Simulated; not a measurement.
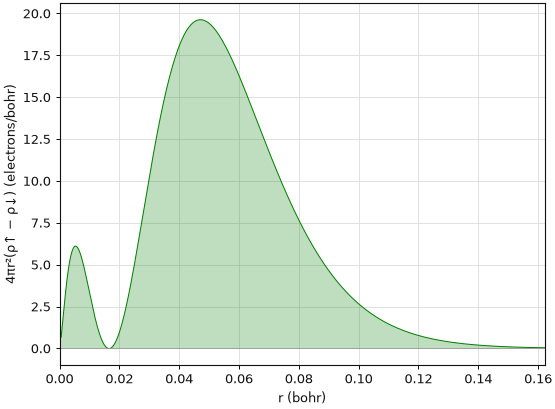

The uranium ion U⁸⁹⁺; electrons: [He] 2s1 (high spin). Method: scalar-relativistic Kohn-Sham, PBE, spin-polarised, spherical densities, finite nucleus; computed with the in-house radial solver.

```
Z 92
configuration [He] 2s1 2p0 3s0 3d0
relativity scalar-relativistic
functional pbe,pbe
spin polarised
nucleus finite rms 5.8571 fm
c 137.035999084
```

The plot shows the radial spin density.

### What does the plot show?

The curve integrates to 1 unpaired electron, held by 2s (+1). Its largest value, 19.6 electrons/bohr, lies near r = 0.047 bohr. Regions of the opposite sign are negligible.

Time and hardware: the run behind this took 0.09 s of wall time on one thread (processor not recorded).
